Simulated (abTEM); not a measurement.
# Electron beams through ScBi along [110]

ScBi (space group Fm3̄m, No. 225), with a = 6.025 Å. A parallel beam of 200 keV electrons enters along [110]; the intensities behind ever thicker crystals come from a multislice simulation (abTEM), averaged over 3 snapshots of vibrating atoms. Each diffracted beam stands for itself alone; its equivalents by symmetry are as strong.

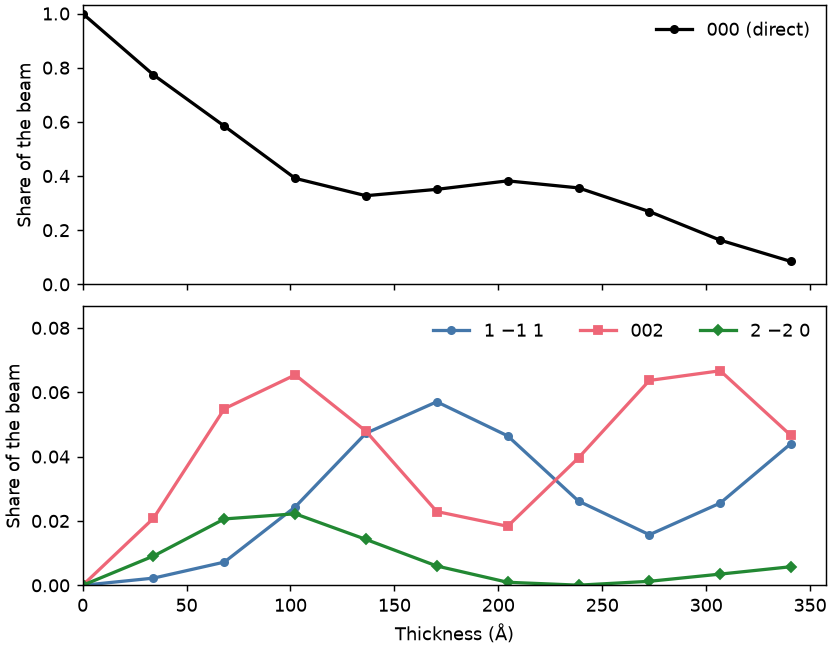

The direct beam weakens to 8 % at 341 Å. The strongest diffracted beam, 002, reaches 6.7 % at 307 Å. The run says nothing on whether this crystal structure is the stable one.

Measured cost: 3.8 min on 1 thread of Arm Neoverse N1, shared host (abTEM, diffraction pattern, ScBi).
